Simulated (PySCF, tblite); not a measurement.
# C₇H₁₁OSe−: geometry, infrared bands and NMR shifts

Wanted: the infrared bands and NMR shifts of C₇H₁₁OSe− (`C=CCOC[C@@H]1C[C@H]1[Se-]`), by calculation.

Computed with tblite 0.8.0 and PySCF 2.14.0, with density-fitted response routines of our own, on a single molecule in the gas phase. Atoms are numbered from 0 throughout.

**1. The starting structure**

20 atoms, charge -1, multiplicity 1; geometry from: force field or distance geometry start.

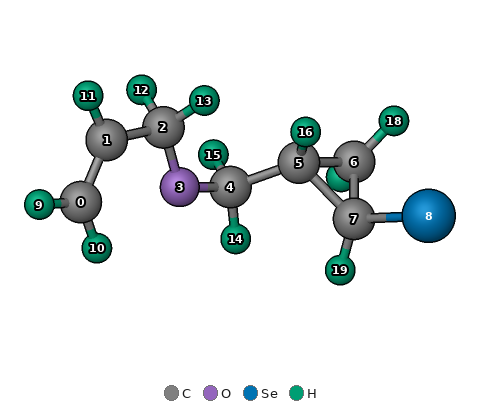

The starting geometry (carbon grey, oxygen purple, selenium blue, hydrogen teal), atoms numbered.

**2. Geometry optimisation with GFN2-xTB**

What the job is given:

```
{"job": {"kind": "relax", "xc": "GFN2-xTB", "basis": "xTB"}, "charge": -1, "multiplicity": 1}
C     -3.405800    -0.411700     0.374600
C     -2.823700     0.744700     0.069000
C     -1.383800     0.837700    -0.340200
O     -0.860600    -0.400600    -0.370000
C      0.443600    -0.539200    -0.716200
C      1.439000     0.178600     0.116500
C      2.875000     0.030600    -0.295200
C      2.384300    -0.768800     0.871500
Se     3.090400    -0.216100     2.588900
H     -4.475600    -0.340800     0.677200
H     -2.916600    -1.373900     0.334100
H     -3.382000     1.680900     0.139200
H     -1.411900     1.303100    -1.348600
H     -0.909500     1.569000     0.324800
H      0.700100    -1.607900    -0.740800
H      0.559600    -0.196800    -1.773700
H      1.135700     1.015600     0.811300
H      3.114300    -0.549800    -1.193700
H      3.520200     0.917400    -0.053800
H      2.302200    -1.861200     0.696000
```

Run with:

```sh
OMP_NUM_THREADS=1 python probes_run.py task.json out
```

The driver reads the jobs from task.json and runs them one after another.

What it wrote:

```text
step      E/eV     max force
  0    -761.78056    2.489
  1    -762.07174    1.081
  2    -762.15876    0.669
  3    -762.20832    0.694
  4    -762.24626    0.446
  5    -762.27867    0.386
  6    -762.29991    0.330
  7    -762.31769    0.270
  8    -762.32609    0.152
  9    -762.32965    0.129
 10    -762.33207    0.113
 11    -762.33501    0.118
 12    -762.33797    0.131
 13    -762.34059    0.167
 14    -762.34288    0.161
 15    -762.34516    0.104
 16    -762.34749    0.124
 17    -762.34962    0.125
 18    -762.35140    0.134
 19    -762.35292    0.114
 20    -762.35425    0.090
 21    -762.35539    0.099
 22    -762.35645    0.115
 23    -762.35754    0.088
 24    -762.35858    0.087
 25    -762.35939    0.072
 26    -762.35997    0.070
 27    -762.36049    0.073
 28    -762.36107    0.054
 29    -762.36163    0.049
 30    -762.36205    0.046
 31    -762.36235    0.033
 32    -762.36261    0.034
 33    -762.36287    0.035
 34    -762.36315    0.039
 35    -762.36348    0.046
 36    -762.36386    0.050
 37    -762.36427    0.053
 38    -762.36469    0.044
 39    -762.36510    0.052
 40    -762.36548    0.050
 41    -762.36584    0.060
 42    -762.36619    0.053
 43    -762.36655    0.049
 44    -762.36695    0.061
 45    -762.36737    0.053
 46    -762.36780    0.061
 47    -762.36821    0.050
 48    -762.36865    0.054
 49    -762.36913    0.060
 50    -762.36967    0.070
 51    -762.37032    0.076
 52    -762.37114    0.072
 53    -762.37220    0.081
 54    -762.37341    0.081
 55    -762.37455    0.078
 56    -762.37557    0.082
 57    -762.37678    0.080
 58    -762.37871    0.117
 59    -762.38141    0.172
 60    -762.37897    0.250
 61    -762.38642    0.122
 62    -762.38809    0.076
 63    -762.39015    0.070
 64    -762.39091    0.077
 65    -762.39283    0.088
 66    -762.39367    0.067
 67    -762.39429    0.061
 68    -762.39490    0.056
 69    -762.39575    0.061
 70    -762.39676    0.065
 71    -762.39767    0.069
 72    -762.39844    0.082
 73    -762.39909    0.081
 74    -762.39985    0.068
 75    -762.40073    0.055
 76    -762.40135    0.060
 77    -762.40207    0.066
 78    -762.40295    0.064
 79    -762.40428    0.068
 80    -762.40614    0.100
 81    -762.40804    0.151
 82    -762.41048    0.171
 83    -762.41291    0.134
 84    -762.41662    0.163
 85    -762.41898    0.147
 86    -762.42191    0.134
 87    -762.42483    0.136
 88    -762.42640    0.172
 89    -762.43003    0.127
 90    -762.43524    0.172
 91    -762.44051    0.185
 92    -762.44359    0.176
 93    -762.44706    0.157
 94    -762.44794    0.334
 95    -762.45307    0.322
 96    -762.46017    0.195
 97    -762.46384    0.137
 98    -762.46849    0.183
 99    -762.47229    0.214
100    -762.47505    0.131
101    -762.47782    0.085
102    -762.47977    0.081
103    -762.48089    0.119
104    -762.48179    0.066
105    -762.48264    0.095
106    -762.48335    0.072
107    -762.48439    0.103
108    -762.48533    0.094
109    -762.48644    0.078
110    -762.48719    0.052
111    -762.48765    0.043
112    -762.48805    0.044
113    -762.48840    0.050
114    -762.48861    0.039
115    -762.48879    0.029
116    -762.48897    0.025
117    -762.48904    0.019
118    -762.48913    0.028
119    -762.48922    0.029
120    -762.48932    0.029
121    -762.48943    0.026
122    -762.48954    0.020
123    -762.48965    0.019
124    -762.48976    0.026
125    -762.48986    0.025
126    -762.48997    0.026
127    -762.49010    0.025
128    -762.49024    0.025
129    -762.49037    0.023
130    -762.49049    0.027
131    -762.49062    0.028
132    -762.49075    0.029
133    -762.49088    0.027
134    -762.49098    0.022
135    -762.49107    0.023
136    -762.49117    0.020
137    -762.49126    0.020
138    -762.49135    0.028
139    -762.49143    0.026
140    -762.49150    0.019
141    -762.49157    0.016
142    -762.49162    0.016
143    -762.49166    0.013
144    -762.49168    0.012
145    -762.49171    0.011
146    -762.49174    0.013
147    -762.49177    0.016
148    -762.49180    0.014
149    -762.49183    0.014
150    -762.49185    0.011
151    -762.49188    0.014
152    -762.49191    0.013
153    -762.49193    0.012
154    -762.49195    0.011
155    -762.49196    0.009
```

The steps of the relaxation: (not every step is listed)

```csv
step,energy from step 0 (eV),largest force (eV/Å)
0,0.0000,2.4886
1,-0.2912,1.0807
2,-0.3782,0.6692
3,-0.4278,0.6943
4,-0.4657,0.4460
5,-0.4981,0.3864
6,-0.5193,0.3302
7,-0.5371,0.2697
8,-0.5455,0.1520
22,-0.5759,0.1146
36,-0.5833,0.0500
50,-0.5891,0.0695
64,-0.6103,0.0772
78,-0.6224,0.0643
92,-0.6630,0.1759
106,-0.7028,0.0719
120,-0.7088,0.0287
134,-0.7104,0.0219
148,-0.7112,0.0141
150,-0.7113,0.0112
151,-0.7113,0.0141
152,-0.7113,0.0128
153,-0.7114,0.0121
154,-0.7114,0.0110
155,-0.7114,0.0094
```

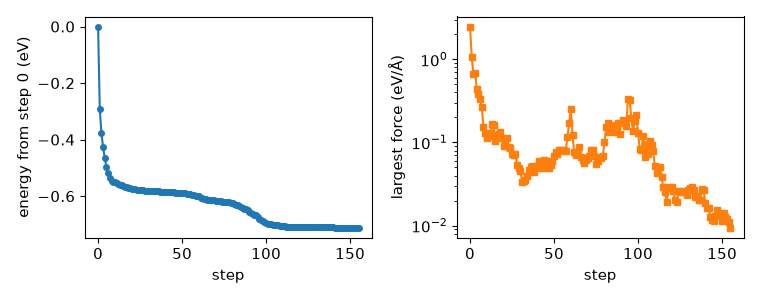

Energy and largest force along the relaxation.

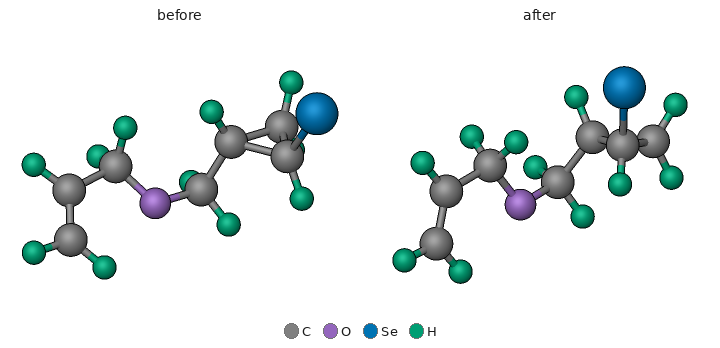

Before and after, at one scale.

Distances of close pairs at the start and the end, largest changes first:

```csv
bond,before (Å),after (Å),change (Å)
C2–O3,1.345,1.411,+0.067
O3–C4,1.356,1.416,+0.059
C5–H16,1.129,1.085,-0.045
C6–H18,1.123,1.080,-0.043
C5–C7,1.537,1.496,-0.040
C0–H9,1.114,1.078,-0.036
C4–C5,1.483,1.512,+0.029
C7–H19,1.109,1.084,-0.026
```

The final coordinates are the input of the step that follows.

**3. Vibrational analysis with GFN2-xTB**

What the job is given:

```
{"job": {"kind": "ir", "xc": "GFN2-xTB", "basis": "xTB"}, "charge": -1, "multiplicity": 1}
C     -3.352988    -0.558738     0.285931
C     -2.606566     0.508498     0.498727
C     -1.195045     0.673159     0.040815
O     -0.743142    -0.476424    -0.641946
C      0.520378    -0.312162    -1.258915
C      1.587423     0.292353    -0.375217
C      2.870057    -0.438057    -0.093586
C      1.850128    -0.281096     0.981854
Se     2.132178     0.905482     2.470046
H     -4.366523    -0.630816     0.646647
H     -2.960469    -1.402529    -0.253490
H     -2.986821     1.359886     1.049571
H     -1.132045     1.555537    -0.622156
H     -0.563154     0.880514     0.916594
H      0.802355    -1.323238    -1.570742
H      0.400000     0.311544    -2.165291
H      1.671329     1.371006    -0.450872
H      3.011616    -1.419294    -0.530975
H      3.771725     0.153298    -0.028728
H      1.284417    -1.158246     1.272659
```

What it wrote:

```text
mode    cm-1     km/mol
  1      33.6      1.34
  2      60.8      4.15
  3      63.9      6.26
  4     127.7      1.39
  5     172.7      4.59
  6     179.5      9.49
  7     211.9      0.41
  8     265.2      0.97
  9     301.6      0.48
 10     401.2      1.64
 11     481.2      2.52
 12     559.0      0.45
 13     563.6      1.17
 14     632.8      6.29
 15     836.9      7.38
 16     878.4     11.75
 17     899.5      4.84
 18     902.7      3.46
 19     956.1      7.97
 20     973.2      8.28
 21     982.4      2.60
 22     986.7     16.90
 23    1022.4     10.02
 24    1025.2     10.89
 25    1049.3     22.75
 26    1061.0     23.81
 27    1072.4     31.49
 28    1097.6      1.15
 29    1134.3     36.65
 30    1155.9     14.13
 31    1211.1     11.19
 32    1215.0     72.03
 33    1247.6     14.05
 34    1262.1     11.37
 35    1285.2      5.56
 36    1334.6     28.39
 37    1345.1      8.20
 38    1387.5     10.71
 39    1399.0      3.78
 40    1459.2      6.49
 41    1461.6      8.37
 42    1470.8      0.17
 43    1718.2     23.83
 44    2780.1    108.36
 45    2795.8     95.71
 46    2886.2      8.65
 47    2938.4     46.78
 48    3010.8     29.78
 49    3023.5     30.97
 50    3035.6     95.68
 51    3046.6     45.52
 52    3081.9     36.51
 53    3089.3     55.68
 54    3139.2     36.15
```

Hardware: 1 thread of Arm Neoverse V1, shared host.

The strongest bands and the atoms that carry them (share of the mass-weighted mode):

```csv
cm⁻¹,km/mol,atoms
1134,36.6,"C2 28 %, O3 20 %, C1 12 %, H12 11 %"
1215,72.0,H19 63 %
2780,108.4,H15 90 %
2796,95.7,H12 86 %
2938,46.8,H14 93 %
3036,95.7,"H16 58 %, H17 27 %"
3047,45.5,H11 90 %
3089,55.7,H9 84 %
```

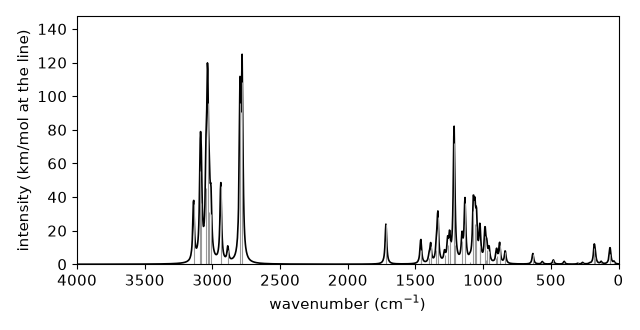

The infrared spectrum from these modes, unscaled. Lines are broadened to a width of 14 cm⁻¹ (Lorentzian).

**4. Nuclear shieldings: PBE0/pcSseg-1**

Settings changed since step 3:

```diff
@@ -1,2 +1,2 @@
-{"job": {"kind": "ir", "xc": "GFN2-xTB", "basis": "xTB"}, "charge": -1, "multiplicity": 1}
+{"job": {"kind": "nmr", "xc": "PBE0", "basis": "pcSseg-1"}, "charge": -1, "multiplicity": 1}
 C     -3.352988    -0.558738     0.285931
```

Level: GIAO PBE0/pcSseg-1 NMR shielding, non-relativistic, gas phase.

What it wrote:

```text
coarse grid: 75968 points
cycle   1  E = -2748.9923357719  dE =  1.981e-01  |g| = 8.790e-01  |ddm| = 4.113e+00
cycle   2  E = -2748.9654338518  dE =  2.690e-02  |g| = 8.635e-01  |ddm| = 2.081e+00
cycle   3  E = -2749.1032347056  dE = -1.378e-01  |g| = 2.694e-01  |ddm| = 1.176e+00
cycle   4  E = -2749.1147629619  dE = -1.153e-02  |g| = 4.813e-02  |ddm| = 2.468e-01
cycle   5  E = -2749.1152788363  dE = -5.159e-04  |g| = 2.037e-02  |ddm| = 7.154e-02
cycle   6  E = -2749.1153501078  dE = -7.127e-05  |g| = 4.957e-03  |ddm| = 1.665e-02
cycle   7  E = -2749.1153559655  dE = -5.858e-06  |g| = 1.629e-03  |ddm| = 6.090e-03
final grid: 161832 points
cycle   8  E = -2749.1154169583  dE =  8.223e-07  |g| = 2.484e-03  |ddm| = 4.207e-03
cycle   9  E = -2749.1154142163  dE =  2.742e-06  |g| = 4.096e-03  |ddm| = 5.280e-03
cycle  10  E = -2749.1154184256  dE = -4.209e-06  |g| = 2.440e-04  |ddm| = 3.356e-03
cycle  11  E = -2749.1154184348  dE = -9.219e-09  |g| = 3.304e-05  |ddm| = 1.799e-04
cycle  12  E = -2749.1154184350  dE = -2.019e-10  |g| = 6.484e-06  |ddm| = 3.392e-05
converged SCF energy = -2749.1154184350

GIAO shielding tensors (ppm)
atom      isotropic    diamagn.    paramagn.     s11        s22        s33       span
  0 C       75.206     252.517    -177.311    -37.364     86.499    176.483    213.847
  1 C       37.080     256.867    -219.787    -87.716     47.584    151.372    239.089
  2 C      113.394     247.806    -134.412     92.884    102.076    145.223     52.339
  3 O      288.190     400.238    -112.048    265.901    268.285    330.385     64.484
  4 C      107.393     241.479    -134.086     71.914    102.326    147.938     76.024
  5 C      153.349     252.247     -98.898     98.323    154.832    206.893    108.570
  6 C      158.792     257.785     -98.993    127.873    146.982    201.520     73.646
  7 C      169.874     244.407     -74.533    127.526    170.493    211.603     84.078
  8 Se    1747.850    3001.166   -1253.316   1089.935   1308.808   2844.806   1754.871
  9 H       26.778      27.234      -0.456     23.893     26.131     30.309      6.416
 10 H       26.280      33.041      -6.761     23.486     23.894     31.460      7.974
 11 H       25.369      29.861      -4.492     23.785     24.370     27.953      4.168
 12 H       28.083      32.019      -3.936     24.707     26.931     32.610      7.903
 13 H       25.630      31.164      -5.535     18.882     26.361     31.646     12.764
 14 H       28.722      31.404      -2.682     21.971     30.458     33.736     11.765
 15 H       27.447      30.604      -3.157     21.316     28.273     32.753     11.436
 16 H       31.390      33.302      -1.913     24.894     32.369     36.906     12.012
 17 H       31.432      33.494      -2.062     24.789     28.947     40.559     15.769
 18 H       31.720      32.903      -1.183     25.686     30.268     39.207     13.521
 19 H       29.505      31.543      -2.038     21.958     27.492     39.065     17.107
```

Run time: 55 s. Hardware: 1 thread of Arm Neoverse V1, shared host; peak memory 1.1 GiB.

Shifts follow as δ = σ(reference) − σ, with reference shieldings (ppm) from runs at the same level and on the same kind of geometry: ¹H TMS 31.72, ¹³C TMS 186.9, ¹⁷O H2O 336.1, ⁷⁷Se Me2Se 1758. The references are single molecules in the gas phase, so shifts against H2O, NH3, PH3, H3PO4 or CFCl3 are not on the usual liquid scales and can be off by tens of ppm.

```csv
atoms,environment,σ (ppm),δ (ppm)
C1,alkene CH,37.1,149.8
C0,terminal =CH2 carbon,75.2,111.7
C4,sp3 CH2 bonded to O,107.4,79.5
C2,allylic sp3 CH2 bonded to O,113.4,73.5
C5,three-membered-ring carbon,153.3,33.6
C6,three-membered-ring carbon,158.8,28.1
C7,three-membered-ring carbon,169.9,17.1
H11,hydrogen on an alkene CH,25.37,6.35
H13,hydrogen on an allylic sp3 CH2 bonded to O,25.63,6.09
H10,hydrogen on a terminal =CH2 carbon,26.28,5.44
H9,hydrogen on a terminal =CH2 carbon,26.78,4.94
H15,hydrogen on an sp3 CH2 bonded to O,27.45,4.27
H12,hydrogen on an allylic sp3 CH2 bonded to O,28.08,3.63
H14,hydrogen on an sp3 CH2 bonded to O,28.72,3.00
H19,hydrogen on a three-membered-ring carbon,29.51,2.21
H16,hydrogen on a three-membered-ring carbon,31.39,0.33
H17,hydrogen on a three-membered-ring carbon,31.43,0.29
H18,hydrogen on a three-membered-ring carbon,31.72,0.00
O3,ether oxygen,288.2,47.9
Se8,selenium bonded to C,1748,10
```

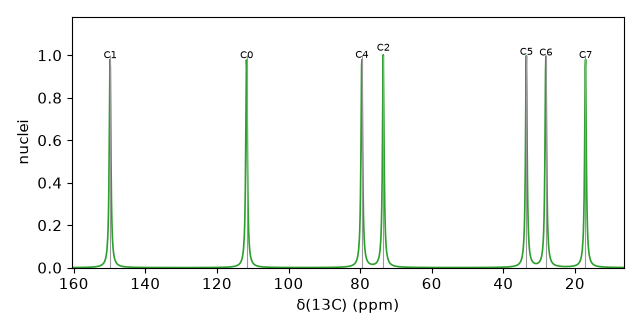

¹³C lines at the computed shifts, without couplings. Lines are broadened to a width of 0.53 ppm (Lorentzian).

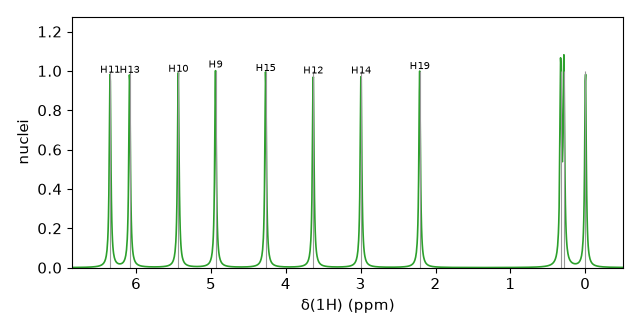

¹H lines at the computed shifts, without couplings. Lines are broadened to a width of 0.03 ppm (Lorentzian).

The run also stored atomic charges by several schemes (e):

```csv
atoms,Mulliken,IAO,Hirshfeld,ESP fit
C0,-0.15,-0.35,-0.14,-0.42
C1,-0.28,-0.12,-0.04,-0.22
C2,0.13,-0.06,0.00,0.33
O3,-0.55,-0.41,-0.14,-0.27
C4,0.18,-0.05,-0.01,-0.33
C5,-0.33,-0.18,-0.08,-0.01
C6,-0.10,-0.30,-0.12,-0.30
C7,-0.26,-0.23,-0.10,-0.25
Se8,-0.66,-0.73,-0.63,-0.77
```

ESP fit charges:

C0 -0.42; C1 -0.22; C2 0.33; O3 -0.27; C4 -0.33; C5 -0.01; C6 -0.30; C7 -0.25; Se8 -0.77; H9 0.15; H10 0.15; H11 0.14; H12 0.01; H13 -0.02; H14 0.17; H15 0.11; H16 0.10; H17 0.10; H18 0.11; H19 0.22

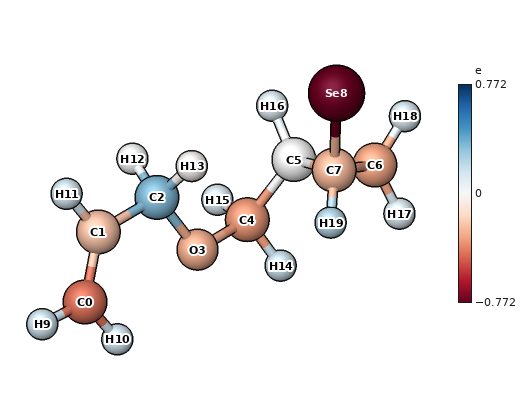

ESP fit charges, as colours on the atoms.

Mayer bond orders: C0–C1 1.98, C1–C2 1.06, C2–O3 0.92, O3–C4 0.92, C4–C5 1.00, C5–C6 0.97, C6–C7 0.93, C7–Se8 1.04, C7–C5 0.86.

Ring of atoms C5, C6, C7: NICS(0) -45.2, NICS(1) -8.6, NICS(1)zz -21.2 ppm (means of both faces).

In rings of three or four atoms NICS is ruled by the nearby σ bonds, so it says little on aromaticity.

**5. Summary of results**

| quantity | value |
| --- | --- |
| strongest single infrared mode (GFN2-xTB) | 2780 cm⁻¹, 108 km/mol |
| zero-point energy (GFN2-xTB) | 101.1 kcal/mol |
| ¹³C shifts against TMS (PBE0/pcSseg-1) | 149.8, 111.7, 79.5, 73.5, 33.6, 28.1, 17.1 ppm |
| ¹H shifts against TMS (PBE0/pcSseg-1) | 6.35, 6.09, 5.44, 4.94, 4.27, 3.63, 3.00, 2.21, 0.33, 0.29, 0.00 ppm |
| ¹⁷O shifts against H2O (PBE0/pcSseg-1) | 47.9 ppm |
| ⁷⁷Se shifts against Me2Se (PBE0/pcSseg-1) | 10 ppm |

**Reading.** Relaxing lowered the energy by 0.711 eV in 155 steps; the close pair that moved most is C2–O3, from 1.345 to 1.411 Å. All 54 modes are real, so the xTB geometry is a minimum. The strongest single mode, at 2780 cm⁻¹, moves mainly H15. GFN2-xTB is a fitted tight-binding method: band positions and strengths are rough. Its intensities can rank the bands wrongly. At PBE0/pcSseg-1: The largest span, 1755 ppm, is at Se8, where the paramagnetic term is -1253 ppm. Spin-orbit coupling is left out, which matters for shieldings and couplings at and beside the heavy atoms. At PBE0/pcSseg-1 the HOMO lies above zero (+0.25 eV), as often for anions in the gas phase: self-interaction error lifts it, or the electron is held by the finite basis alone; counter-ions and solvent are missing.
